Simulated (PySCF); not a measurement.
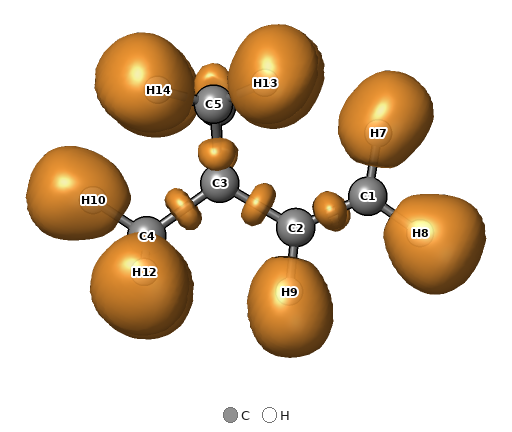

*C6H10 (SMILES C=CC1(C)CC1). Isosurface of the ELF at 0.85 (orange), seen across its widest extent. Only the valence region is drawn (cores and ρ < 0.01 e/Å³ removed).*

Geometry: GFN2-xTB.

Level of theory: PySCF, PBE0/pcSseg-1, SCF density, gas phase, non-relativistic.

| atom | x (Å) | y (Å) | z (Å) |
| --- | --- | --- | --- |
| C | 2.1176 | 0.2381 | 0.6709 |
| C | 1.2667 | -0.3381 | -0.1629 |
| C | -0.1991 | -0.1362 | -0.1980 |
| C | -0.9072 | -0.9432 | -1.2651 |
| C | -0.9357 | 0.1032 | 1.0978 |
| C | -0.7574 | 1.2274 | 0.1310 |
| H | 1.8055 | 0.9353 | 1.4305 |
| H | 3.1733 | 0.0333 | 0.6266 |
| H | 1.6423 | -1.0309 | -0.9055 |
| H | -1.9780 | -0.7543 | -1.2447 |
| H | -0.5321 | -0.6804 | -2.2534 |
| H | -0.7443 | -2.0087 | -1.1070 |
| H | -0.3624 | 0.1130 | 2.0121 |
| H | -1.9186 | -0.3306 | 1.2053 |
| H | -0.0609 | 2.0139 | 0.3778 |
| H | -1.6174 | 1.5670 | -0.4268 |

Question: What do the ELF domains correspond to?

Answer: The ELF exceeds this value in six regions between bonded C–C atoms (shared pairs) and ten regions around hydrogen nuclei.

Values along some short contacts:
C–C (1.32 Å): the ELF peaks at about 0.90 between the atoms: a short, multiple covalent bond. C–H (1.08 Å): the ELF climbs to about 1 towards the hydrogen, as it does in any bond to H; a covalent bond by its length.

Time and hardware: the PBE0/pcSseg-1 NMR shielding run behind this (16 atoms in its input) took 18 s of wall time on one thread of Arm Neoverse V2, with a peak memory of 0.72 GiB. The host was shared with other jobs.
